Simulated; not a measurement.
**BrH7Si4 (SMILES Br[SiH]1[SiH2][SiH2][SiH2]1): density, localisation and related maps**

The calculation's input:

```
crystal:
  periodic: [false, false, false]
  atoms:
    - { symbol: Br, position_ang: [2.1601, -2.0742, 0.9353] }
    - { symbol: Si, position_ang: [0.9234, -1.1111, -0.6124] }
    - { symbol: Si, position_ang: [-1.275, -0.975, -0.0238] }
    - { symbol: Si, position_ang: [-0.7628, 1.0208, 0.9703] }
    - { symbol: Si, position_ang: [0.9854, 1.1651, -0.4982] }
    - { symbol: H, position_ang: [1.1822, -1.6838, -1.9627] }
    - { symbol: H, position_ang: [-2.1742, -0.8061, -1.1993] }
    - { symbol: H, position_ang: [-1.7499, -2.0304, 0.9136] }
    - { symbol: H, position_ang: [-0.3171, 0.8629, 2.3812] }
    - { symbol: H, position_ang: [-1.7985, 2.0767, 0.7988] }
    - { symbol: H, position_ang: [0.5939, 1.8147, -1.7803] }
    - { symbol: H, position_ang: [2.2327, 1.7402, 0.0777] }
basis:
  gaussian:
    orbitals: def2-SVP
hamiltonian:
  xc: pbe0
output:
  orbitals: {}
  forces: true
```

Run with:

```sh
python run_methods.py
```

Not at a stationary point (largest force 1.4 eV/Å).

The calculation used SCF PBE0, Gaussian basis.

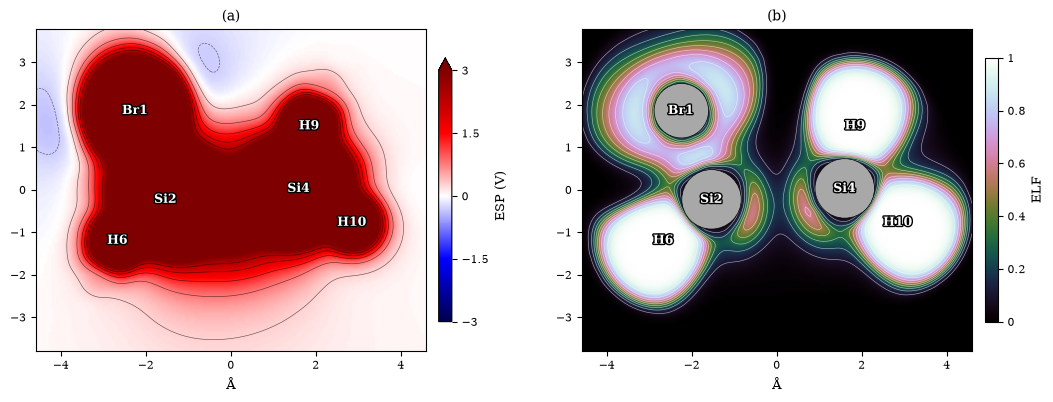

Figure 1. (a) electrostatic potential; (b) electron localisation function on the plane of atoms Br1, Si2 and H6. Grey discs cover the atomic cores in the ELF map.

Read the bonding off the picture.

Atoms in the plane: Br, Si and H. Si–Br (2.20 Å): the ELF peaks at about 0.85 between the atoms, as expected for a shared but strongly polarised pair. Si–H (1.49 Å): the ELF climbs to about 1 towards the hydrogen, as it does in any bond to H. The ELF also peaks beside Br1, away from the bonds: lone-pair regions. In this plane, outside the dense part of the molecule, the potential is most negative (−0.4 V) near Br1.

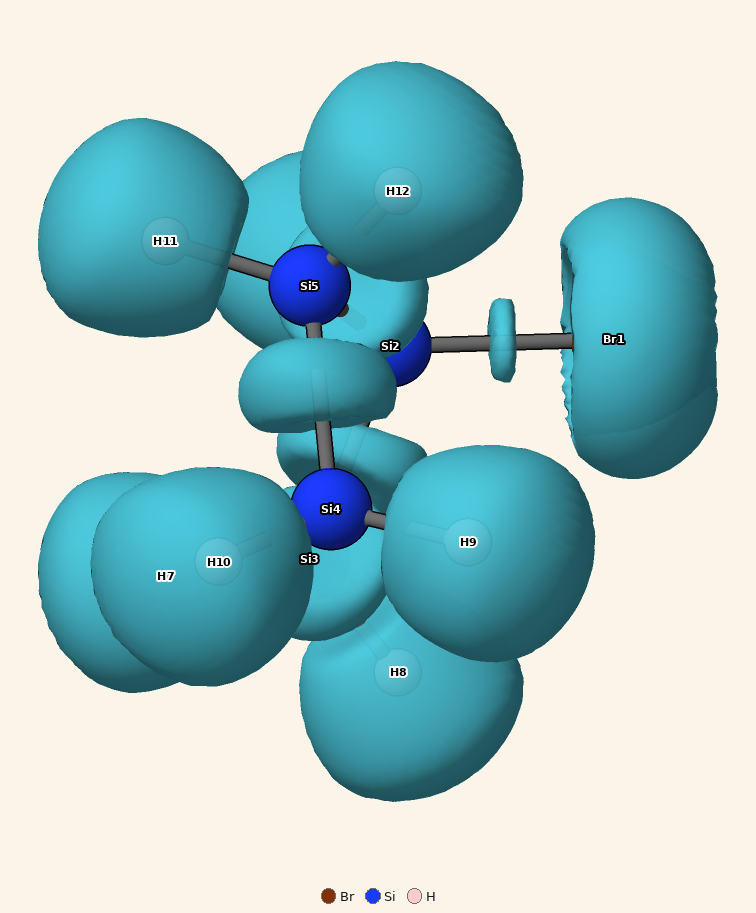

Figure 2. Isosurface of the ELF at 0.8 (cyan), seen at an oblique angle. Core shells and regions of very low density are left out.

What do the ELF domains correspond to?

The ELF exceeds this value in one region between bonded Br–Si atoms (shared pairs), four regions between bonded Si–Si atoms (shared pairs), seven regions around hydrogen nuclei and one ring or bowl of non-bonding electrons around Br. Along the contacts the grid gives the following. Si–Si (2.28 Å): the ELF peaks at about 1 between the atoms (a shared electron pair).

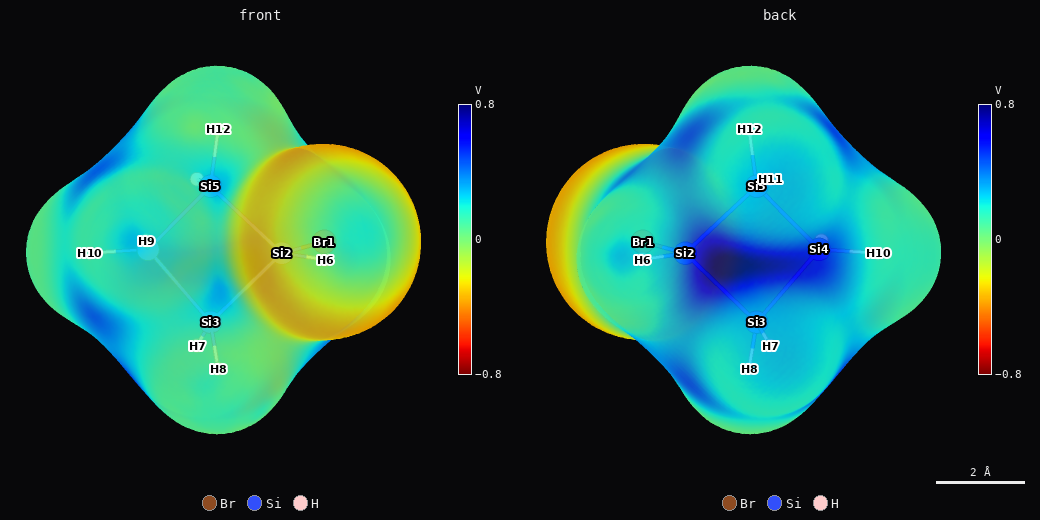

Figure 3. The molecular electrostatic potential painted on the density surface at 0.001 e/bohr³, seen from the front and from behind; the colour scale runs from red (negative) to blue (positive).

Which sites attract a positive test charge, and which a negative one?

A positive charge is drawn to the negative regions and a negative charge to the positive ones. The most negative region (about −0.4 V, or −9 kcal/mol for a unit charge) lies over Br1, the most positive (about +0.8 V, or +18 kcal/mol for a unit charge) over Si2, Si3 and Si5. Br1 shows a σ-hole: about +0.2 V at the tip opposite its bond, against about −0.3 V, or −7 kcal/mol for a unit charge on its flanks.

The run behind this (12 atoms in its input) took 11 s (wall time) on one thread of Arm Neoverse V2. The host was shared, and the program was a development build.
